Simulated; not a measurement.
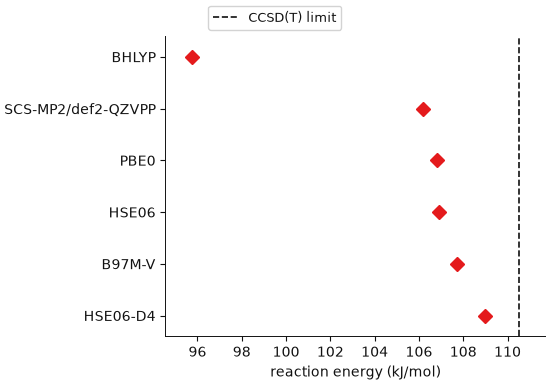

Electronic reaction energy of CH₆BClSi (BC([SiH3])Cl) + H₂O (O) → CH₅ClOSi (OC([SiH3])Cl) + BH₃ (B) (SMILES in brackets) at several levels (functionals in def2-TZVPP unless a basis is named), isolated molecules at PBE0-D4 triple-zeta geometries, minima by their frequencies, no zero-point or thermal terms. The line is frozen-core CCSD(T) at the basis limit (MP2 extrapolated from triple and quadruple zeta, plus CCSD(T) less MP2 in a smaller set). No dispersion term is added to BHLYP, PBE0 and HSE06. The distance of SCS-MP2/def2-QZVPP to the limit includes basis error. The limit lies 5.1 kJ/mol from CCSD(T)/def2-TZVPP, so the line itself is uncertain by a part of that.

**What range do the values span, the line included?**

From 95.7 kJ/mol (BHLYP) to 110.5 kJ/mol (CCSD(T) limit).

**Give the values.**

| level | kJ/mol | less CCSD(T) limit |
| --- | --- | --- |
| BHLYP | 95.7 | −14.8 |
| SCS-MP2/def2-QZVPP | 106.2 | −4.4 |
| PBE0 | 106.8 | −3.7 |
| HSE06 | 106.9 | −3.6 |
| B97M-V | 107.7 | −2.8 |
| HSE06-D4 | 109.0 | −1.5 |
| CCSD(T) limit | 110.5 | 0.0 |
